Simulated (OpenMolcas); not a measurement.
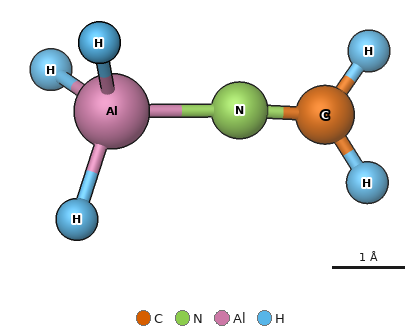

Fig. 1: The structure (ball-and-stick view, seen at a tilt). Sticks mark near contacts. Bond lengths as drawn: Al–H 1.62 Å, Al–N 1.84 Å, C–H 1.11 Å and C–N 1.23 Å.

Run report: CH$_{5}$AlN (charge −1), energy and gradient calculation (part 1 of 2)

The run: energy and gradient calculation of CH$_{5}$AlN, charge −1, SMILES C=[N][AlH3-]. Method and program: HF/3-21G, RHF (OpenMolcas 26.06).

The geometry comes from this level: GFN2-xTB.

**Input**
```
&GATEWAY
  BasLib=$CurrDir
  Coord=coord.xyz
  Basis=3-21G
  Group=NoSym

&SEWARD

&SCF
  Charge=-1
  Thresholds=1e-10 1e-07 1e-07 1e-05
  PrOrbitals=1 2

&ALASKA
```

**File coord.xyz**
```
8

C     -0.801790     0.941220    -1.205740
N     -0.209220     0.303130    -0.333330
Al     0.624430    -0.733290     0.935160
H     -1.404700     0.478220    -2.018860
H     -0.795360     2.052650    -1.271550
H      0.009940    -0.330160     2.376980
H      0.368550    -2.304300     0.642130
H      2.208160    -0.407470     0.875200
```

Hardware: 1 thread of Arm Neoverse V2, 24 GiB of memory available, shared host.

Command:
```bash
export MOLCAS_MEM=1860
pymolcas calc.inp > calc.log
```

**What the program printed**
```
--- Start Module: gateway ---

                                              &GATEWAY

                       available to each process: 1.9 GB of memory, 1 thread

 Basis Set     1 Label: C.3-21G
 Basis set is read from library:.
 basistype.tbl is not found

 Basis Set     2 Label: N.3-21G
 Basis set is read from library:.
 basistype.tbl is not found

 Basis Set     3 Label: AL.3-21G
 Basis set is read from library:.
 basistype.tbl is not found

 Basis Set     4 Label: H.3-21G
 Basis set is read from library:.
 basistype.tbl is not found

++    Symmetry information:
      ---------------------

                    Character Table for C1

                             E
                    a        1  x, y, xy, Rz, z, xz, Ry, yz, Rx, I
--

++    Basis set information:
      ----------------------

      Basis set label: C.3-21G.........

      Electronic valence basis set:
      ------------------
      Associated Effective Charge   6.000000 au
      Associated Actual Charge      6.000000 au
      Nuclear Model: Point charge

      Shell  nPrim  nBasis  Cartesian Spherical Contaminant
         s       6       3        X
         p       3       2        X

      Basis set label: N.3-21G.........

      Electronic valence basis set:
      ------------------
      Associated Effective Charge   7.000000 au
      Associated Actual Charge      7.000000 au
      Nuclear Model: Point charge

      Shell  nPrim  nBasis  Cartesian Spherical Contaminant
         s       6       3        X
         p       3       2        X

      Basis set label: AL.3-21G.........

      Electronic valence basis set:
      ------------------
      Associated Effective Charge  13.000000 au
      Associated Actual Charge     13.000000 au
      Nuclear Model: Point charge

      Shell  nPrim  nBasis  Cartesian Spherical Contaminant
         s       9       4        X
         p       6       3        X

      Basis set label: H.3-21G.........

      Electronic valence basis set:
      ------------------
      Associated Effective Charge   1.000000 au
      Associated Actual Charge      1.000000 au
      Nuclear Model: Point charge

      Shell  nPrim  nBasis  Cartesian Spherical Contaminant
         s       3       2        X
--

++    Molecular structure info:
      -------------------------

                    ************************************************
                    **** Cartesian Coordinates / bohr, angstrom ****
                    ************************************************

     Center  Label                x              y              z                     x              y              z
        1      C1              -1.515164       1.778648      -2.278518             -0.801790       0.941220      -1.205740
        2      N2              -0.395369       0.572833      -0.629902             -0.209220       0.303130      -0.333330
        3      AL3              1.180002      -1.385717       1.767196              0.624430      -0.733290       0.935160
        4      H4              -2.654498       0.903705      -3.815092             -1.404700       0.478220      -2.018860
        5      H5              -1.503013       3.878946      -2.402881             -0.795360       2.052650      -1.271550
        6      H6               0.018784      -0.623912       4.491841              0.009940      -0.330160       2.376980
        7      H7               0.696459      -4.354496       1.213450              0.368550      -2.304300       0.642130
        8      H8               4.172818      -0.770007       1.653888              2.208160      -0.407470       0.875200

                    ***************************************
                    *    InterNuclear Distances / bohr    *
                    ***************************************

               1 C1            2 N2            3 AL3           4 H4            5 H5            6 H6
    1 C1       0.000000
    2 N2       2.329349        0.000000
    3 AL3      5.800425        3.473297        0.000000
    4 H4       2.103490        3.919002        7.148901        0.000000
    5 H5       2.104012        3.911613        7.232205        3.488885        0.000000
    6 H6       7.345955        5.275981        3.058180        8.859187        8.374294        0.000000
    7 H7       7.395983        5.372951        3.058447        8.010233        9.257705        5.012420
    8 H8       7.369708        5.280837        3.057595        8.906363        8.383626        5.033023

               7 H7            8 H8
    7 H7       0.000000
    8 H8       5.012746        0.000000

                    *******************************************
                    *    InterNuclear Distances / angstrom    *
                    *******************************************

               1 C1            2 N2            3 AL3           4 H4            5 H5            6 H6
    1 C1       0.000000
    2 N2       1.232638        0.000000
    3 AL3      3.069453        1.837990        0.000000
    4 H4       1.113119        2.073847        3.783036        0.000000
    5 H5       1.113395        2.069936        3.827118        1.846239        0.000000
    6 H6       3.887312        2.791929        1.618319        4.688080        4.431485        0.000000
    7 H7       3.913786        2.843243        1.618460        4.238832        4.898966        2.652458
    8 H8       3.899881        2.794499        1.618009        4.713044        4.436424        2.663361

               7 H7            8 H8
    7 H7       0.000000
    8 H8       2.652631        0.000000

                    **************************************
                    *    Valence Bond Angles / degree    *
                    **************************************
                          Atom centers                 Phi
                      2 N2       1 C1       4 H4       124.20
                      2 N2       1 C1       5 H5       123.77
                      4 H4       1 C1       5 H5       112.03
--

            Nuclear Potential Energy             91.30520757 au

--- Stop Module: gateway /rc=_RC_ALL_IS_WELL_ ---

--- Start Module: seward ---

                                              &SEWARD

                       available to each process: 1.9 GB of memory, 1 thread

               SEWARD will generate:
                  Multipole Moment integrals up to order  2
                  Kinetic Energy integrals
                  Nuclear Attraction integrals (point charge)
                  One-Electron Hamiltonian integrals
                  Velocity integrals
                  Orbital angular momentum around (  0.1526  -0.1551   0.2183 )
                  Velocity quadrupole around (  0.1526  -0.1551   0.2183 )
                  Two-Electron Repulsion integrals

                   Integrals are discarded if absolute value <: 1.00E-14
                   Integral cutoff threshold is set to       <: 1.00E-16

            Nuclear Potential Energy             91.30520757 au

      Basis set specifications :
      Symmetry species         a
      Basis functions           41

--- Stop Module: seward /rc=_RC_ALL_IS_WELL_ ---

--- Start Module: scf ---

                                                &SCF

                       available to each process: 1.9 GB of memory, 1 thread

++    Input section:
      --------------

      Header of the integral files:

      Cartesian coordinates in angstrom:
      -----------------------------------------------------
      No.  Label        X            Y            Z
      -----------------------------------------------------
       1   C1        -0.80179000   0.94122000  -1.20574000
       2   N2        -0.20922000   0.30313000  -0.33333000
       3   AL3        0.62443000  -0.73329000   0.93516000
       4   H4        -1.40470000   0.47822000  -2.01886000
       5   H5        -0.79536000   2.05265000  -1.27155000
       6   H6         0.00994000  -0.33016000   2.37698000
       7   H7         0.36855000  -2.30430000   0.64213000
       8   H8         2.20816000  -0.40747000   0.87520000
      -----------------------------------------------------
      Nuclear repulsion energy =   91.30520757
--

++    Orbital specifications:
      -----------------------

      Symmetry species               1
                                     a
      Frozen orbitals                0
      Aufbau                        16
      Start temperature = 0.500
      End temperature   = 0.010
      Temperature Factor= 0.460
      Deleted orbitals               0
      Total number of orbitals      41
      Number of basis functions     41
--

      Molecular charge                          -1.000

++    Optimization specifications:
      ----------------------------

      SCF Algorithm: Conventional
      Minimized density differences are used
      Number of density matrices in core                 5
      Maximum number of NDDO SCF iterations            400
      Maximum number of HF SCF iterations              400
      Threshold for SCF energy change             1.00E-10
      Threshold for density matrix                1.00E-07
      Threshold for Fock matrix                   1.00E-07
      Threshold for linear dependence             1.00E-09
      Threshold at which DIIS is turned on        1.50E-01
      Maximum depth in the DIIS procedure                5
      Maximum depth in the BFGS Hessian update          30
      Threshold at which QNR/C2DIIS is turned on  7.50E-02
      Threshold for Norm(delta) (QNR/C2DIIS)      1.00E-05
      All orbitals punched on: SCFORB
--

      Input vectors read from INPORB
      Orbital file label: *Guess orbitals

++ Convergence information
                                   SCF        iterations: Energy and convergence statistics

Iter     Tot. SCF        One-elec.       Two-elec.     Energy      Max Dij or  Max Fij      DNorm      TNorm      AccCon     Time
         Energy          Energy          Energy        Change      Delta Norm                                                in Sec.
   1  -329.799044384  -647.743900151   226.639648195   0.00E+00    8.91E-02*   6.24E-01*    8.49E+00   8.94E+01   None         0.
   2  -332.175003952  -643.263142695   219.782931170  -2.38E+00*   1.76E-01*   1.64E-01*    6.26E+00   8.78E+01   EDIIS        0.
   3  -333.908845298  -654.760457421   229.546404551  -1.73E+00*   5.83E-01*   3.34E-01*    4.08E+00   9.01E+01   EDIIS        0.
   4  -333.952217801  -642.699708074   217.442282701  -4.34E-02*   1.24E-01*   2.27E-01*    5.07E+00   8.71E+01   EDIIS        0.
   5  -335.231116288  -652.216196371   225.679872510  -1.28E+00*   2.05E-01*   8.48E-02*    1.84E+00   8.92E+01   EDIIS        0.
   6  -335.249944254  -650.073973575   223.518821749  -1.88E-02*   4.17E-02*   5.68E-02*    7.23E-01   8.87E+01   EDIIS        0.
   7  -335.265119328  -651.171284450   224.600957550  -1.52E-02*   6.20E-02*   2.61E-02*    2.46E-01   8.89E+01   EDIIS        0.
   8  -335.266575933  -650.681186896   224.109403391  -1.46E-03*   1.33E-02*   1.46E-02*    4.72E-02   8.88E+01   EDIIS        0.

       Fermi aufbau procedure completed!
      nOcc=   16

   9  -335.267846939  -650.959800868   224.386746356  -1.27E-03*   8.56E-03*   3.89E-03*    1.24E-02   8.89E+01   c2DIIS       0.
  10  -335.268054752  -650.882726344   224.309464020  -2.08E-04*   3.21E-03*   8.90E-04*    2.04E-03   8.89E+01   QNRc2DIIS    0.
  11  -335.268080647  -650.892959858   224.319671638  -2.59E-05*   4.87E-03*   8.91E-04*    3.79E-04   8.89E+01   QNRc2DIIS    0.
  12  -335.268091883  -650.883504614   224.310205158  -1.12E-05*   7.32E-04*   2.79E-04*    1.36E-04   8.89E+01   QNRc2DIIS    0.
  13  -335.268092576  -650.887481401   224.314181253  -6.93E-07*   7.96E-05*   1.59E-05*    1.14E-04   8.89E+01   QNRc2DIIS    0.
  14  -335.268092582  -650.887388000   224.314087845  -6.83E-09*   6.02E-06    1.86E-06*    5.23E-05   8.89E+01   QNRc2DIIS    0.
  15  -335.268092582  -650.887422154   224.314121998  -5.12E-11    1.69E-06    8.01E-07*    3.05E-05   8.89E+01   QNRc2DIIS    0.
  16  -335.268092582  -650.887403235   224.314103080  -5.74E-12    6.91E-07    2.34E-07*    4.31E-05   8.89E+01   QNRc2DIIS    0.
  17  -335.268092582  -650.887407014   224.314106858  -7.96E-13    3.19E-07    4.41E-08     7.77E-04   8.89E+01   QNRc2DIIS    0.

       Convergence after  17 Iterations
--
```

The OpenMolcas run behind this (8 atoms in its input) took 1.9 s of wall time on one thread of Arm Neoverse V2. The machine was shared, so the time is rough.
